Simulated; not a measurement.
## Electronic structure of CH$_{5}$GaOS in real space

| atom | x (Å) | y (Å) | z (Å) |
| --- | --- | --- | --- |
| Ga | -0.4551 | -0.3808 | -0.0475 |
| O | -0.3991 | 0.9463 | -1.4903 |
| S | -1.9626 | -1.2855 | -1.2247 |
| H | -1.2416 | 0.0691 | -1.8551 |
| C | 0.7470 | -0.1459 | 1.4552 |
| H | 0.3666 | 1.0765 | -2.0591 |
| H | 1.7817 | -0.2309 | 1.1181 |
| H | 0.6026 | 0.8482 | 1.8813 |
| H | 0.5604 | -0.8969 | 2.2220 |

A transition-state structure; geometry: PBE0-D4/def2-TZVP.

Theory: RKS PBE0-D4/def2-TZVPP.

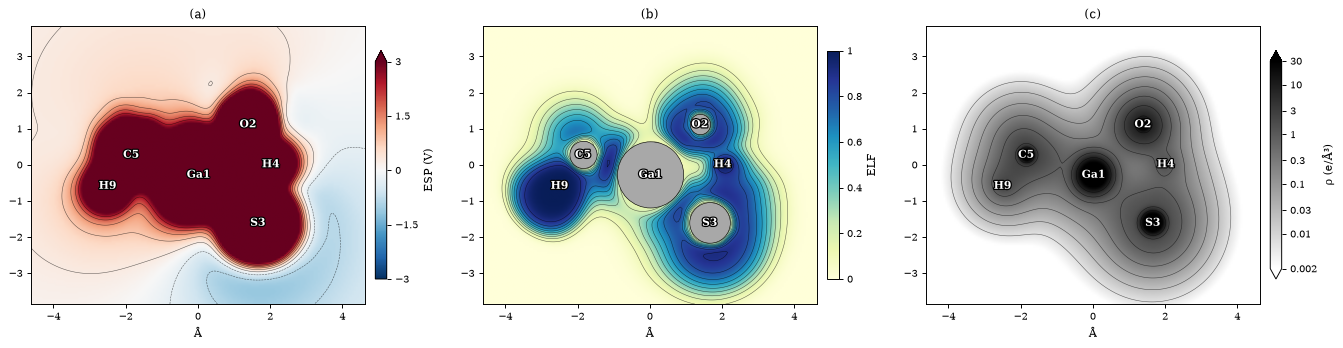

Figure 1. (a) electrostatic potential; (b) ELF; (c) electron density on the plane of atoms O2, Ga1 and C5. Grey discs cover the atomic cores in the ELF map.

Interpret the plot.

The section cuts through Ga, O, S, H and C sites.
O2···H4 (1.27 Å): the density falls to about 1 e/Å³ on the way; the ELF climbs to about 0.95 towards the hydrogen, as it does in any bond to H.
C–Ga (1.94 Å): ρ at the midpoint is about 0.82 e/Å³; the ELF peaks at about 0.90 in the valence shell of C, 0.7 Å from its nucleus, and is about 0.55 at the midpoint.
Ga–O (1.96 Å): ρ is about 0.61 e/Å³ halfway; the ELF peaks at about 0.85 in the valence shell of O, 0.6 Å from its nucleus, and is about 0.25 at the midpoint.
Ga–S (2.12 Å): the density is about 0.79 e/Å³ at the midpoint; the ELF peaks at about 0.80 in the valence shell of S, 0.9 Å from its nucleus, and is about 0.65 at the midpoint.
C–H (1.09 Å): ρ is about 2 e/Å³ halfway; the ELF climbs to about 1 towards the hydrogen: an ordinary covalent bond to hydrogen.
The ELF also peaks beside S3, away from the bonds: lone-pair regions.
In this plane, outside the dense part of the molecule, the potential is most negative (−1.1 V) near S3.

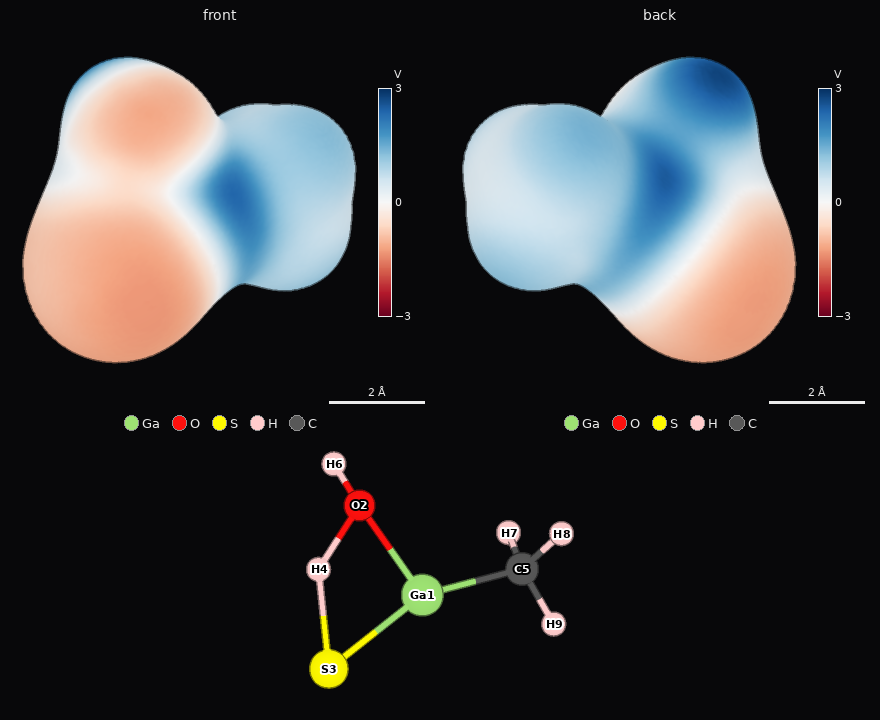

Figure 2. The electrostatic potential painted on the density surface at 0.002 e/bohr³, seen from the front and from behind; red is negative and blue positive. The bare structure is drawn below in the same view.

Describe the electrostatic potential map.

The most negative region (about −1.3 V) lies over S3, the most positive (about +2.6 V) over H6.

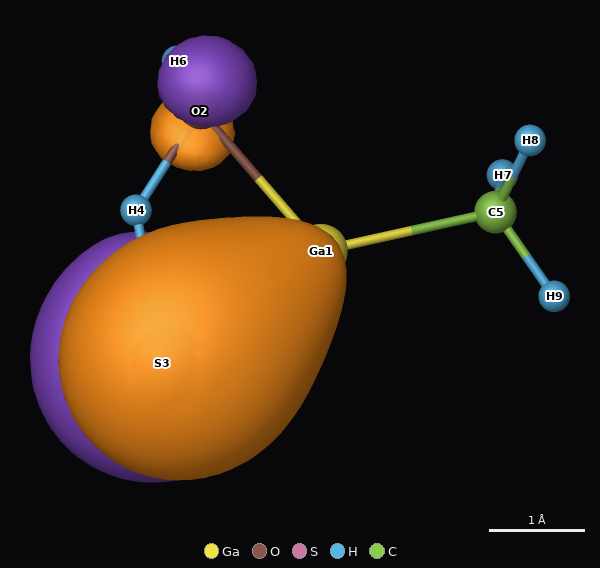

Figure 3. One frontier orbital at ±0.1 Å⁻³ᐟ² (orange and purple are the two phases), seen at a tilt.

Which orbital is it: HOMO or LUMO?

The HOMO, at −6.76 eV. It lies mainly on S3 (about 80 %) and Ga1 (about 15 %); largely a lone pair of S3.

Run time: the PBE0-D4/def2-TZVPP run behind this (9 atoms in its input) took 9.6 s (wall time) on 4 threads of AMD EPYC. The command was `dft run in.yaml --threads 4 --pin off --events-out ev --progress --plain --max-ram 9574MiB`. The host was shared, so the time is rough. The program was a development build.
